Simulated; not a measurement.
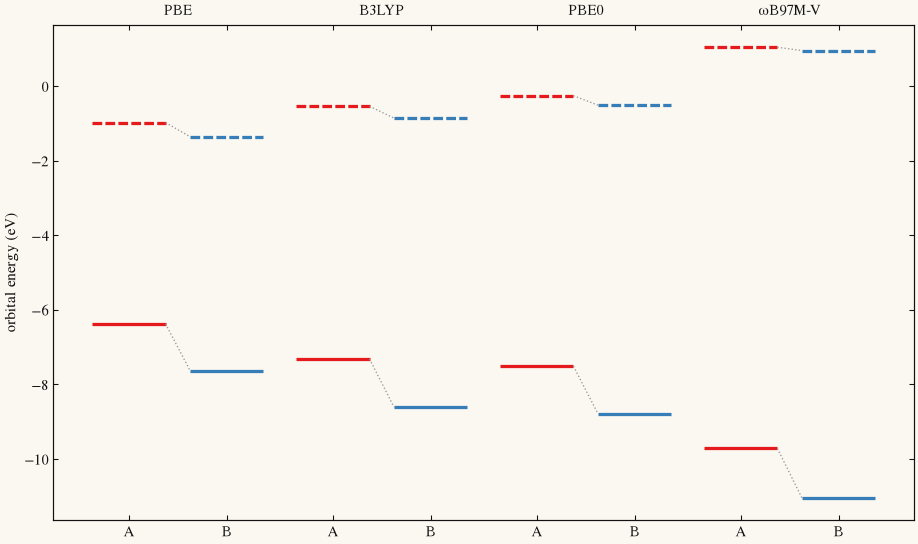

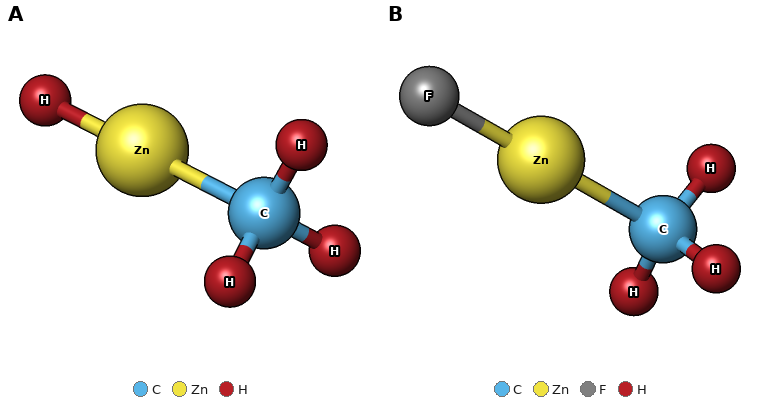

One change: A, CH₄Zn (SMILES [CH3][ZnH]), becomes B, CH₃FZn (SMILES [CH3][Zn][F]). H on Zn is replaced by F. HOMO (solid) and LUMO (dashed) computed in def2-TZVPP at PBE0-D4/def2-TZVP geometries, both minima by their frequencies, gas phase. Empty levels above zero depend strongly on the basis.

Question: What does the change do to HOMO and LUMO?

Answer: PBE: the HOMO falls by 1.25 eV, the LUMO falls by 0.38 eV, and the separation goes from 5.40 to 6.27 eV. B3LYP: the HOMO falls by 1.29 eV, the LUMO falls by 0.32 eV, and the separation goes from 6.78 to 7.75 eV. PBE0: the HOMO falls by 1.27 eV, the LUMO falls by 0.25 eV, and the separation goes from 7.25 to 8.27 eV. ωB97M-V: the HOMO falls by 1.33 eV, the LUMO falls by 0.09 eV, and the separation goes from 10.76 to 12.00 eV.

Question: Do the functionals agree on the effect?

Answer: They agree on the direction for both levels; the HOMO shift lies between −1.33 and −1.25 eV and the LUMO shift between −0.38 and −0.09 eV, while the separations themselves differ by up to 5.7 eV between functionals.
